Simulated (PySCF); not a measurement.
# Run report: C₄H₇AlO, NMR shielding calculation

The run: NMR shielding calculation of C₄H₇AlO. Method and program: GIAO PBE0/pcSseg-1 NMR shielding, non-relativistic, IEF-PCM chloroform (PySCF 2.14.0).

The geometry comes from this level: PBE0-D3(BJ)/def2-SVP. It belongs to a series of runs on one base structure; here: solvent chloroform. Figures and captions count atoms from 1; the log counts them from 0 in places.

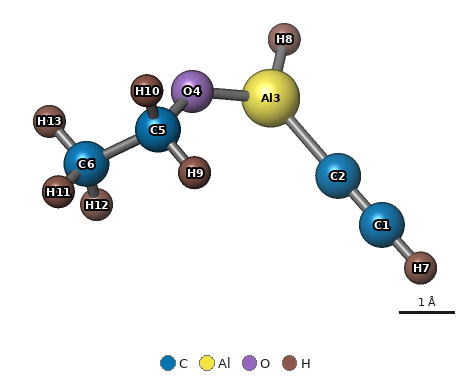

Fig. 1: The input geometry (ball-and-stick view, seen at a tilt; atoms are numbered from 1 in the order of the input). Sticks mark near contacts. Bond lengths as drawn: Al–C 1.91 Å, Al–H 1.57 Å, Al–O 1.69 Å, C–C 1.22 to 1.51 Å, C–H 1.08 to 1.11 Å and C–O 1.40 Å.

Summary:

```csv
quantity,value
outcome,converged
total energy,−473.855522 hartree
HOMO,−8.01 eV
LUMO,−1.05 eV
dipole moment,1.65 D
"isotropic shielding, C",79.2 to 161.9 ppm
"isotropic shielding, Al",425.5 ppm
"isotropic shielding, O",237.9 ppm
"isotropic shielding, H",27.0 to 30.2 ppm
hardware,"1 CPU thread, shared host"
wall time,31 s
peak memory,0.84 GiB
```

The input:
```
{"job": {"kind": "nmr", "xc": "PBE0", "basis": "pcSseg-1", "solvent": "chloroform", "pop": false}, "charge": 0, "multiplicity": 1}
C      2.754793    -2.095092    -0.474266
C      2.338160    -0.970609    -0.241267
Al     1.704467     0.793803     0.141195
O      0.069983     1.003769     0.535566
C     -1.070230     0.208111     0.662957
C     -2.108002     0.570835    -0.379188
H      3.127531    -3.083234    -0.682011
H      2.620465     2.070307     0.115522
H     -0.818577    -0.867676     0.581539
H     -1.494596     0.355937     1.673527
H     -3.022264    -0.028162    -0.247189
H     -1.721850     0.389391    -1.394594
H     -2.374267     1.635755    -0.301970
```

The first line tells a small driver script what to run in PySCF; the rest is the geometry in Å.

Launch command:
```bash
OMP_NUM_THREADS=1 python <driver script> task.json out
```

What the program printed:
```
coarse grid: 11400 points
cycle   1  E = -473.6814719536  dE =  4.265e-01  |g| = 7.900e-01  |ddm| = 3.244e+00
cycle   2  E = -473.4479592726  dE =  2.335e-01  |g| = 1.338e+00  |ddm| = 1.534e+00
cycle   3  E = -473.8016068294  dE = -3.536e-01  |g| = 1.678e-01  |ddm| = 1.055e+00
cycle   4  E = -473.8075944887  dE = -5.988e-03  |g| = 4.089e-02  |ddm| = 1.555e-01
cycle   5  E = -473.8080273410  dE = -4.329e-04  |g| = 6.455e-03  |ddm| = 3.967e-02
cycle   6  E = -473.8080347553  dE = -7.414e-06  |g| = 3.115e-03  |ddm| = 6.229e-03
final grid: 105536 points
cycle   7  E = -473.8554899999  dE = -9.149e-06  |g| = 1.239e-02  |ddm| = 2.917e-02
cycle   8  E = -473.8554466097  dE =  4.339e-05  |g| = 1.913e-02  |ddm| = 1.853e-02
cycle   9  E = -473.8555204070  dE = -7.380e-05  |g| = 2.632e-03  |ddm| = 1.189e-02
cycle  10  E = -473.8555221302  dE = -1.723e-06  |g| = 4.034e-04  |ddm| = 1.818e-03
cycle  11  E = -473.8555221602  dE = -2.994e-08  |g| = 1.562e-04  |ddm| = 3.430e-04
cycle  12  E = -473.8555221656  dE = -5.450e-09  |g| = 1.982e-05  |ddm| = 1.154e-04
cycle  13  E = -473.8555221657  dE = -8.436e-11  |g| = 5.712e-06  |ddm| = 2.588e-05
```

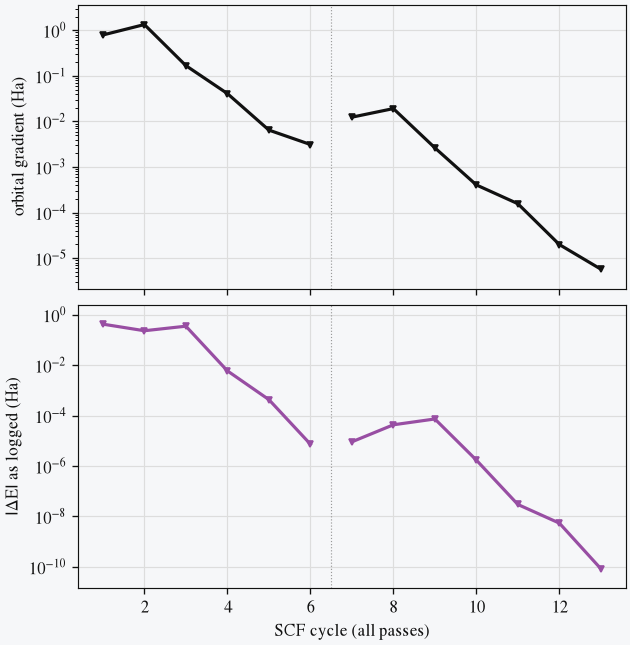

Fig. 2: Convergence of the self-consistent field: orbital gradient and size of the energy change against the SCF cycle. The dotted line marks the change from a coarse to the final integration grid. The first 6 cycles use a coarse grid, the final grid takes over at cycle 7, and the field converges after 13 cycles in all.

```
converged SCF energy = -473.8555221657

GIAO shielding tensors (ppm)
atom      isotropic    diamagn.    paramagn.     s11        s22        s33       span
  0 C       79.214     260.646    -181.432    -14.965    -10.720    263.327    278.292
  1 C       91.328     253.450    -162.122     -6.701     -4.308    284.994    291.695
  2 Al     425.510     796.756    -371.246    393.542    409.123    473.864     80.322
  3 O      237.914     397.439    -159.524    124.718    260.847    328.178    203.460
  4 C      121.859     241.920    -120.061     91.400    109.576    164.601     73.202
  5 C      161.905     248.037     -86.132    142.755    159.134    183.826     41.071
  6 H       28.961      31.501      -2.540     23.680     23.821     39.381     15.701
  7 H       27.489      28.397      -0.909     23.747     25.452     33.269      9.522
  8 H       27.000      31.156      -4.157     22.071     28.245     30.683      8.612
  9 H       27.248      28.729      -1.481     22.210     27.010     32.524     10.314
 10 H       30.169      28.093       2.077     26.573     27.136     36.798     10.225
 11 H       30.083      30.382      -0.299     26.724     28.974     34.551      7.827
 12 H       29.824      28.439       1.386     26.571     27.831     35.070      8.499
```

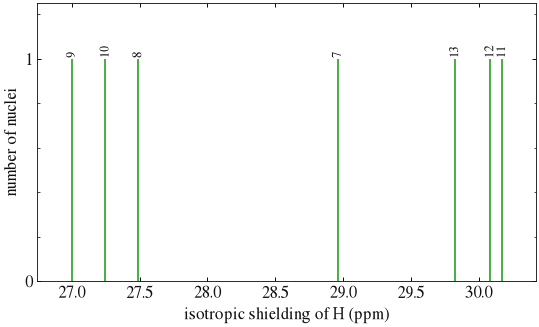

Fig. 3: Isotropic shieldings of the hydrogen nuclei in this fixed geometry, labelled by atom number; shielding grows to the right, so chemical shift grows to the left. The least shielded is H9 (27.0 ppm), the most shielded H11 (30.2 ppm).

Hardware used: one thread of Intel Xeon at 2.5 GHz. The machine was shared with other jobs.
